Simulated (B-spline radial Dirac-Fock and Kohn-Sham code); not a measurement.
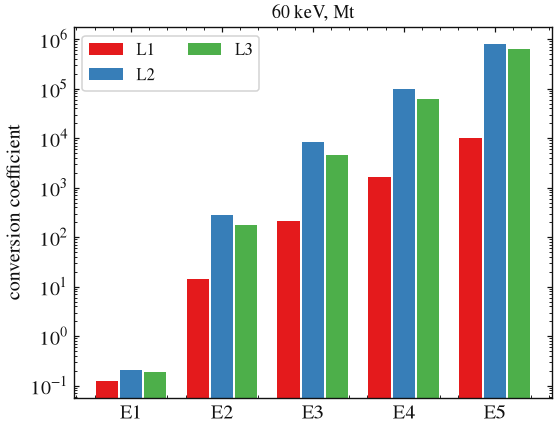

Internal conversion coefficients by shell for electric multipoles at a transition energy of 60 keV (K and L shells). System: meitnerium (Z = 109). Level of theory: a Dirac–Hartree–Slater potential of the neutral atom, no hole, surface-current nucleus; calculated with a radial B-spline solver.

The shells shown sum to 0.519 (E1), 468 (E2), 13300 (E3), 162000 (E4), 1.44 × 10⁶ (E5). The largest bar is L2 for E1, L2 for E2, L2 for E3, L2 for E4, L2 for E5. The K shell is closed at this energy.
